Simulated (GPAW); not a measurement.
# Band structure of YAs

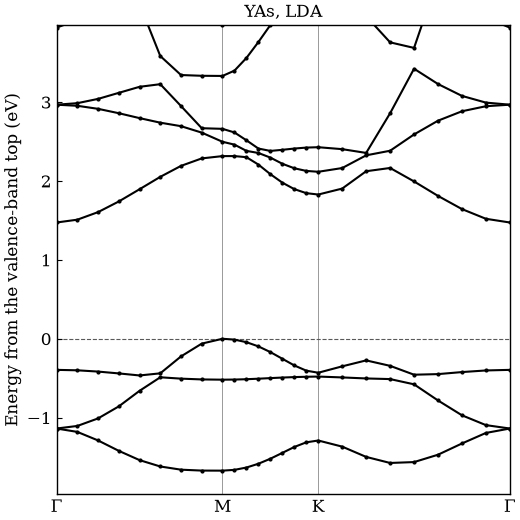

A single layer of YAs with a hexagonal cell, 0.1 Å from its lowest to its highest nuclei; a = 4.605 Å in the plane. These bands were taken from an LDA calculation by GPAW (a plane-wave cutoff of 450 eV). Dots are the computed points. Zero is the top of the valence band.

On the lines shown, the highest filled state is at M, the lowest empty one at Γ. The gap between them is 1.47 eV and indirect; the smallest vertical gap is 1.87 eV, at Γ. The top valence bands (3 of them) reach down to −1.7 eV. Gaps from LDA tend to fall short of measured ones, often by a third or more. The run leaves out spin–orbit coupling, which splits some of these bands by up to a few tenths of an eV.

```
point  highest filled (eV)  lowest empty (eV)  difference (eV)
    Γ                −0.39               1.47             1.87
    M                 0.00               2.32             2.32
    K                −0.43               1.83             2.26
```

Measured cost of this study's runs, whether or not they are used above (GPAW, LDA, YAs, 2 atoms, cutoff 450 eV), all on 4 MPI ranks of Arm Neoverse V1, shared host:

| run | k-mesh | wall time |
| --- | --- | --- |
| SCF | 9×9×1 | 7.3 s |
| bands | – | 9.7 s |

Each time is that of one step. Some steps read the files of earlier runs, which need not all be listed here.
